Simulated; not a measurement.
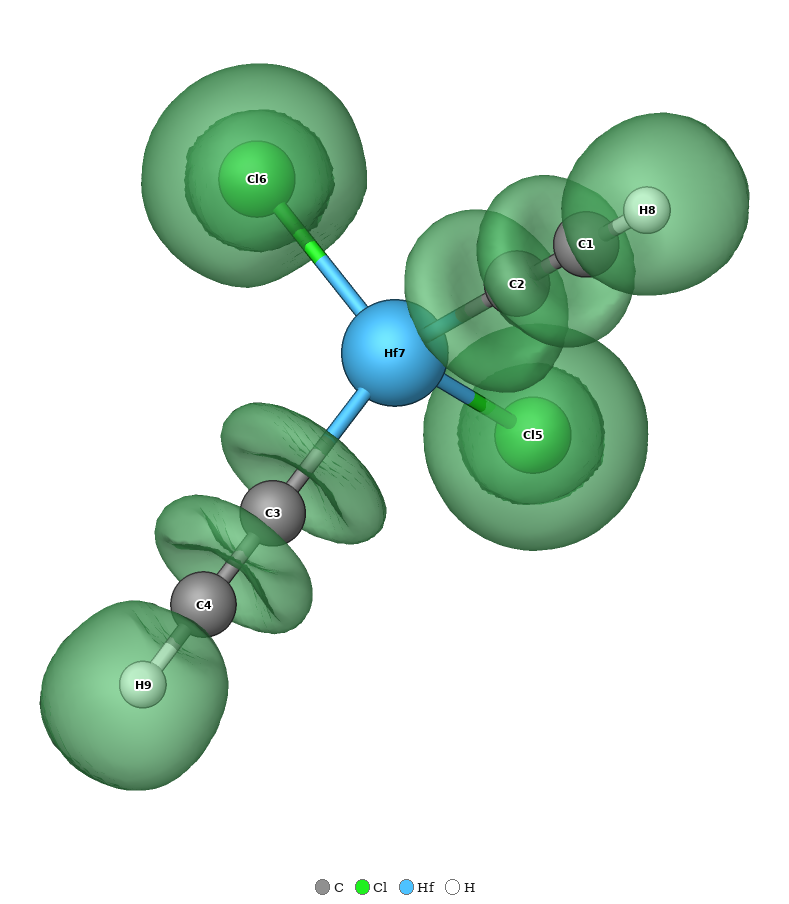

C4H2Cl2Hf (SMILES C#[C][Hf]([Cl])([Cl])[C]#C). Isosurface of the electron localisation function at 0.8 (green), seen at an oblique angle. Only the valence region is drawn (cores and ρ < 0.01 e/Å³ removed).

Geometry: PBE0-D4/def2-SVP; core potentials replace the inner electrons of Hf.

The calculation used an electronic-structure code, isolated molecule in a Gaussian basis; Kohn-Sham density functional theory, functional PBE0.

```xyz
9

C     1.1267   -2.8719    0.2735
C     0.6724   -1.8342   -0.1979
C    -0.6662    1.2604    0.6413
C    -0.9712    1.9772    1.5892
Cl   -2.0464   -0.5017   -2.2558
Cl    1.5296    1.0516   -2.2809
Hf   -0.1272   -0.0068   -1.0192
H     1.5252   -3.7821    0.6905
H    -1.2381    2.6046    2.4236
```

### What do the ELF domains correspond to?

At this value the surface marks out two regions between bonded C–C atoms (shared pairs), two regions around hydrogen nuclei, two lobes of the valence shell of C pointing towards Hf and two regions wrapped around Cl (the valence shell of each).

Values along some short contacts:
C–C (1.23 Å): the ELF peaks at about 0.85 between the atoms: a short, multiple covalent bond. C–Hf (2.16 Å): the ELF peaks at about 0.95 in the valence shell of C, 0.7 Å from its nucleus, and is about 0.35 at the midpoint.

The run behind this (9 atoms in its input) took 9.3 s (wall time) on 2 threads of Arm Neoverse V2. Launch command: `dft run input.yaml --threads 2 --pin off --max-ram 6090MiB --events-out events.jsonl --progress --plain --runs-dir runs`. The host was shared, so the time is rough. The program was a development build.
